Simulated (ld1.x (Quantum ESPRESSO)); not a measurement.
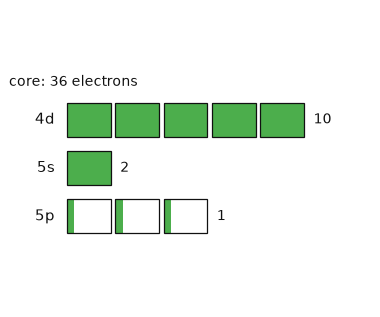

The valence shells of the reference configuration: a box for each of the 2l + 1 orbitals, shaded by the share of the shell that is filled, with the electron count at the right.

Pseudopotential generation, with input and output: Te

System: tellurium (Te, Z = 52), core [Kr], reference valence 4d10 5s2 5p1 (an ion of charge +3), valence charge 16.
Method: PAW potential, LDA (PZ), scalar-relativistic, made with ld1.x (Quantum ESPRESSO) 7.5.

The input:
```
 &input
   title='Te', zed=52., rel=1, dft='PZ', iswitch=3,
   config='[Kr] 4d10 5s2 5p1',
   nld=3, rlderiv=2.35, eminld=-7.0, emaxld=5.0, deld=0.02
 /
 &inputp
   pseudotype=3, lpaw=.true., tm=.true., lloc=-1, rcloc=1.20,
   nlcc=.true., rcore=0.95,
   which_augfun='BESSEL', rmatch_augfun=0.95,
   file_pseudopw='Te.UPF', file_wfcaegen='ae.wfc', file_wfcncgen='nc.wfc', file_beta='beta', file_chi='chi', file_wfcusgen='us.wfc'
 /
6
5S  1  0   2.00   0.00  1.20  1.55  0.0
5S  1  0   0.00  -0.55  1.20  1.55  0.0
5P  2  1   1.00   0.00  1.80  2.15  0.0
5P  2  1   0.00  -1.05  1.80  2.15  0.0
4D  3  2  10.00   0.00  1.15  1.55  0.0
4D  3  2   0.00  -3.00  1.15  1.55  0.0
 &test
   configts(1)='4d10 5s2 5p1'
 /
```

Run as:
```bash
ld1.x < Te.in > Te.out
```

Log:
```
     Program LD1 v.7.5
     --------------------------- All-electron run ----------------------------

     Te
     scalar relativistic calculation

     atomic number is 52.00
     dft =PZ   lsd =0 sic =0 latt =0  beta=0.20 tr2=1.0E-14
     Exchange-correlation= PZ
                           (   1   1   0   0   0   0   0)
     mesh =1245 r(mesh) =  99.36066 a.u. xmin = -7.00 dx = 0.01250
     1 Ry =  13.60569312 eV, c = 137.03599908

     n l     nl                  e(Ry)          e(Ha)          e(eV)
     1 0     1S 1( 2.00)     -2324.4008     -1162.2004    -31625.0846
     2 0     2S 1( 2.00)      -358.4663      -179.2331     -4877.1825
     2 1     2P 1( 6.00)      -322.2146      -161.1073     -4383.9527
     3 0     3S 1( 2.00)       -73.1360       -36.5680      -995.0663
     3 1     3P 1( 6.00)       -61.3504       -30.6752      -834.7150
     4 0     4S 1( 2.00)       -14.3310        -7.1655      -194.9837
     4 1     4P 1( 6.00)       -10.6679        -5.3340      -145.1443
     3 2     3D 1(10.00)       -43.4779       -21.7389      -591.5465
     4 2     4D 1(10.00)        -5.3259        -2.6629       -72.4622
     5 0     5S 1( 2.00)        -3.1707        -1.5854       -43.1397
     5 1     5P 1( 1.00)        -2.3512        -1.1756       -31.9893

     final scf error:  5.9E-15 reached in  22 iterations

     Etot =  -13573.630912 Ry,   -6786.815456 Ha, -184678.656752 eV

     Ekin =   14218.753644 Ry,    7109.376822 Ha,  193455.998675 eV
     Encl =  -32735.670017 Ry,  -16367.835009 Ha, -445391.480427 eV
     Eh   =    5281.105981 Ry,    2640.552990 Ha,   71853.107324 eV
     Exc  =    -337.820520 Ry,    -168.910260 Ha,   -4596.282325 eV

     normalization and overlap integrals

     s(1S/1S) =  1.000000  <r> =   0.0278  <r2> =    0.0010  r(max) =   0.0181
     s(2S/2S) =  1.000000  <r> =   0.1200  <r2> =    0.0170  r(max) =   0.1014
     s(2P/2P) =  1.000000  <r> =   0.1048  <r2> =    0.0134  r(max) =   0.0810
     s(3S/3S) =  1.000000  <r> =   0.3226  <r2> =    0.1190  r(max) =   0.2934
     s(3P/3P) =  1.000000  <r> =   0.3206  <r2> =    0.1192  r(max) =   0.2861
     s(4S/4S) =  1.000000  <r> =   0.7642  <r2> =    0.6604  r(max) =   0.7038
     s(4P/4P) =  1.000000  <r> =   0.8203  <r2> =    0.7677  r(max) =   0.7399
     s(3D/3D) =  1.000000  <r> =   0.2970  <r2> =    0.1045  r(max) =   0.2372
     s(4D/4D) =  1.000000  <r> =   0.9655  <r2> =    1.0928  r(max) =   0.8076
     s(5S/5S) =  1.000000  <r> =   1.9151  <r2> =    4.1086  r(max) =   1.7311
     s(5P/5P) =  1.000000  <r> =   2.2182  <r2> =    5.5270  r(max) =   1.9863

     ------------------------ End of All-electron run ------------------------

     --------------------- Generating PAW atomic setup --------------------

      Generating local potential from pseudized AE potential:
      Matching radius rcloc =   1.2000

      Local pseudo, rcloc= 1.190 Estimated cut-off energy=    16.87 Ry

      Computing core charge for nlcc:

       r > 0.95 : true rho core
       r < 0.95 : rho core = a sin(br)/r    a=  17.21  b=   2.69

      Integrated core pseudo-charge :   8.59
      Wfc-us  5S rcutus= 1.566  Estimated cut-off energy=    17.12 Ry
      Wfc-us  5S rcutus= 1.566  Estimated cut-off energy=    20.41 Ry
      Wfc-us  5P rcutus= 2.168  Estimated cut-off energy=    16.34 Ry
      Wfc-us  5P rcutus= 2.168  Estimated cut-off energy=    19.17 Ry
      Wfc-us  4D rcutus= 1.566  Estimated cut-off energy=    49.32 Ry
      Wfc-us  4D rcutus= 1.566  Estimated cut-off energy=    82.64 Ry

     Required augmentation: BESSEL   radius:    0.950000
     Suggested rho cutoff for augmentation: 110.00 Ry

     Estimated PAW energy = -496.548416 Ryd

     The PAW screened D coefficients
     0.84484     1.00186     0.00000     0.00000     0.00000     0.00000
     1.00186     1.16942     0.00000     0.00000     0.00000     0.00000
     0.00000     0.00000     2.12193     1.80086     0.00000     0.00000
     0.00000     0.00000     1.80086     1.53889     0.00000     0.00000
     0.00000     0.00000     0.00000     0.00000    -2.97139    -0.48818
     0.00000     0.00000     0.00000     0.00000    -0.48818    -0.39399

     The PAW descreened D coefficients (US)
     1.65285     1.47486     0.00000     0.00000     0.00000     0.00000
     1.47486     1.31125     0.00000     0.00000     0.00000     0.00000
     0.00000     0.00000    -2.81703    -2.37390     0.00000     0.00000
     0.00000     0.00000    -2.37390    -1.99727     0.00000     0.00000
     0.00000     0.00000     0.00000     0.00000    11.49049     1.82733
     0.00000     0.00000     0.00000     0.00000     1.82733    -5.94892

     ------------------- End of pseudopotential generation -------------------

     --------------------------- All-electron run ----------------------------

     Te
     scalar relativistic calculation

     atomic number is 52.00
     dft = SLA  PZ   NOGX NOGC   lsd =0 sic =0 latt =0  beta=0.20 tr2=1.0E-14
     Exchange-correlation=  SLA  PZ   NOGX NOGC
                           (   1   1   0   0   0   0   0)
     mesh =1245 r(mesh) =  99.36066 a.u. xmin = -7.00 dx = 0.01250
     1 Ry =  13.60569312 eV, c = 137.03599908

     n l     nl                  e(Ry)          e(Ha)          e(eV)
     1 0     1S 1( 2.00)     -2324.4008     -1162.2004    -31625.0846
     2 0     2S 1( 2.00)      -358.4663      -179.2331     -4877.1825
     2 1     2P 1( 6.00)      -322.2146      -161.1073     -4383.9527
     3 0     3S 1( 2.00)       -73.1360       -36.5680      -995.0663
     3 1     3P 1( 6.00)       -61.3504       -30.6752      -834.7150
     4 0     4S 1( 2.00)       -14.3310        -7.1655      -194.9837
     4 1     4P 1( 6.00)       -10.6679        -5.3340      -145.1443
     3 2     3D 1(10.00)       -43.4779       -21.7389      -591.5465
     4 2     4D 1(10.00)        -5.3259        -2.6629       -72.4622
     5 0     5S 1( 2.00)        -3.1707        -1.5854       -43.1397
     5 1     5P 1( 1.00)        -2.3512        -1.1756       -31.9893

     final scf error:  5.9E-15 reached in  22 iterations

     Etot =  -13573.630912 Ry,   -6786.815456 Ha, -184678.656752 eV

     Ekin =   14218.753644 Ry,    7109.376822 Ha,  193455.998675 eV
     Encl =  -32735.670017 Ry,  -16367.835009 Ha, -445391.480427 eV
     Eh   =    5281.105981 Ry,    2640.552990 Ha,   71853.107324 eV
     Exc  =    -337.820520 Ry,    -168.910260 Ha,   -4596.282325 eV

     normalization and overlap integrals

     s(1S/1S) =  1.000000  <r> =   0.0278  <r2> =    0.0010  r(max) =   0.0181
     s(2S/2S) =  1.000000  <r> =   0.1200  <r2> =    0.0170  r(max) =   0.1014
     s(2P/2P) =  1.000000  <r> =   0.1048  <r2> =    0.0134  r(max) =   0.0810
     s(3S/3S) =  1.000000  <r> =   0.3226  <r2> =    0.1190  r(max) =   0.2934
     s(3P/3P) =  1.000000  <r> =   0.3206  <r2> =    0.1192  r(max) =   0.2861
     s(4S/4S) =  1.000000  <r> =   0.7642  <r2> =    0.6604  r(max) =   0.7038
     s(4P/4P) =  1.000000  <r> =   0.8203  <r2> =    0.7677  r(max) =   0.7399
     s(3D/3D) =  1.000000  <r> =   0.2970  <r2> =    0.1045  r(max) =   0.2372
     s(4D/4D) =  1.000000  <r> =   0.9655  <r2> =    1.0928  r(max) =   0.8076
     s(5S/5S) =  1.000000  <r> =   1.9151  <r2> =    4.1086  r(max) =   1.7311
     s(5P/5P) =  1.000000  <r> =   2.2182  <r2> =    5.5270  r(max) =   1.9863

     ------------------------ End of All-electron run ------------------------

     Computing logarithmic derivative in   2.35144

       Warning: n=1, l=0 expected 0 nodes, found 1
       Setting wfc to zero for this iteration
       (This warning will only be printed once per wavefunction)

       Zero norm: self consistency problem; state:  2 (l=  0, j=0.0)

       Warning: n=3, l=2 expected 0 nodes, found 1
       Setting wfc to zero for this iteration
       (This warning will only be printed once per wavefunction)

       Zero norm: self consistency problem; state:  2 (l=  0, j=0.0)
       Zero norm: self consistency problem; state:  2 (l=  0, j=0.0)

       Warning: n=2, l=1 expected 0 nodes, found 1
       Setting wfc to zero for this iteration
       (This warning will only be printed once per wavefunction)

       Zero norm: self consistency problem; state:  2 (l=  0, j=0.0)
       Zero norm: self consistency problem; state:  2 (l=  0, j=0.0)
       Zero norm: self consistency problem; state:  2 (l=  0, j=0.0)
       Zero norm: self consistency problem; state:  2 (l=  0, j=0.0)
       Zero norm: self consistency problem; state:  2 (l=  0, j=0.0)
       Zero norm: self consistency problem; state:  2 (l=  0, j=0.0)
       Zero norm: self consistency problem; state:  2 (l=  0, j=0.0)
       Zero norm: self consistency problem; state:  2 (l=  0, j=0.0)
       Zero norm: self consistency problem; state:  2 (l=  0, j=0.0)
       Zero norm: self consistency problem; state:  2 (l=  0, j=0.0)
       Zero norm: self consistency problem; state:  2 (l=  0, j=0.0)
       Zero norm: self consistency problem; state:  2 (l=  0, j=0.0)
       Zero norm: self consistency problem; state:  2 (l=  0, j=0.0)
       Zero norm: self consistency problem; state:  2 (l=  0, j=0.0)
       Zero norm: self consistency problem; state:  2 (l=  0, j=0.0)
       Zero norm: self consistency problem; state:  2 (l=  0, j=0.0)
       Zero norm: self consistency problem; state:  2 (l=  0, j=0.0)
       Zero norm: self consistency problem; state:  2 (l=  0, j=0.0)
       Zero norm: self consistency problem; state:  2 (l=  0, j=0.0)
       Zero norm: self consistency problem; state:  2 (l=  0, j=0.0)
       Zero norm: self consistency problem; state:  2 (l=  0, j=0.0)
       Zero norm: self consistency problem; state:  2 (l=  0, j=0.0)
       Zero norm: self consistency problem; state:  2 (l=  0, j=0.0)
       Zero norm: self consistency problem; state:  2 (l=  0, j=0.0)
       Zero norm: self consistency problem; state:  2 (l=  0, j=0.0)
       Zero norm: self consistency problem; state:  2 (l=  0, j=0.0)
       Zero norm: self consistency problem; state:  2 (l=  0, j=0.0)
       Zero norm: self consistency problem; state:  2 (l=  0, j=0.0)
       Zero norm: self consistency problem; state:  2 (l=  0, j=0.0)
       Zero norm: self consistency problem; state:  2 (l=  0, j=0.0)
       Zero norm: self consistency problem; state:  2 (l=  0, j=0.0)
       Zero norm: self consistency problem; state:  2 (l=  0, j=0.0)
       Zero norm: self consistency problem; state:  2 (l=  0, j=0.0)
       Zero norm: self consistency problem; state:  2 (l=  0, j=0.0)
       Zero norm: self consistency problem; state:  2 (l=  0, j=0.0)
       Zero norm: self consistency problem; state:  2 (l=  0, j=0.0)
       Zero norm: self consistency problem; state:  2 (l=  0, j=0.0)
       Zero norm: self consistency problem; state:  2 (l=  0, j=0.0)
       Zero norm: self consistency problem; state:  2 (l=  0, j=0.0)
       Zero norm: self consistency problem; state:  2 (l=  0, j=0.0)
       Zero norm: self consistency problem; state:  2 (l=  0, j=0.0)
       Zero norm: self consistency problem; state:  2 (l=  0, j=0.0)
       Zero norm: self consistency problem; state:  2 (l=  0, j=0.0)
       Zero norm: self consistency problem; state:  2 (l=  0, j=0.0)
       Zero norm: self consistency problem; state:  2 (l=  0, j=0.0)
       Zero norm: self consistency problem; state:  2 (l=  0, j=0.0)
       Zero norm: self consistency problem; state:  2 (l=  0, j=0.0)
       Zero norm: self consistency problem; state:  2 (l=  0, j=0.0)
       Zero norm: self consistency problem; state:  2 (l=  0, j=0.0)
       Zero norm: self consistency problem; state:  2 (l=  0, j=0.0)
       Zero norm: self consistency problem; state:  2 (l=  0, j=0.0)
       Zero norm: self consistency problem; state:  2 (l=  0, j=0.0)

 %%%%%%%%%%%%%%%%%%%%%%%%%%%%%%%%%%%%%%%%%%%%%%%%%%%%%%%%%%%%%%%%%%%%%%%%%%%%%%
     Error in routine run_pseudo (1):
     Errors in PS-KS equation
 %%%%%%%%%%%%%%%%%%%%%%%%%%%%%%%%%%%%%%%%%%%%%%%%%%%%%%%%%%%%%%%%%%%%%%%%%%%%%%

     stopping ...
```

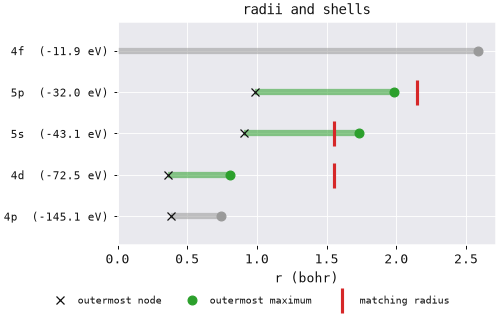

Outer shells of the all-electron reference atom: each bar runs from the outermost node (or the nucleus) to the outermost maximum of u(r); the tick is the radius chosen for the pseudo-wave. Shells without a tick have no pseudo-wave of their own. Levels, nodes and maxima are from ld1.x, scalar-relativistic.

- Radii against the shells: 4d: 1.55 bohr, outside the maximum; 5s: 1.55 bohr, between node and maximum; 5p: 2.15 bohr, outside the maximum.

Outcome:

```
 quantity                      value
  outcome        ended with an error
 hardware  1 CPU thread, shared host
wall time                      1.2 s
```

Diagnosis:

The generator stopped with the message “run_pseudo: Errors in PS-KS equation”. In words: the pseudo-atom solver did not find the valence states with the expected number of nodes, which is the usual sign of a ghost state.
